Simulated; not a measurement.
```xyz
2
charge 0, multiplicity 1
C     0.0000    0.0000   -0.6962
O     0.0000    0.0000    0.5221
```

Geometry: a fixed input geometry, not necessarily a minimum.

Describe the molecule in this file.

The molecule is CO.

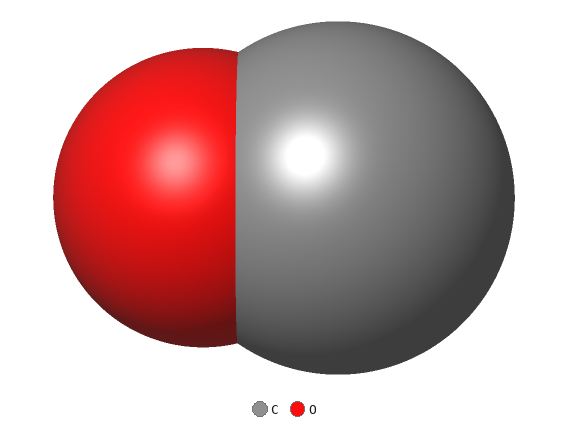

Figure made from data computed with an electronic-structure code.
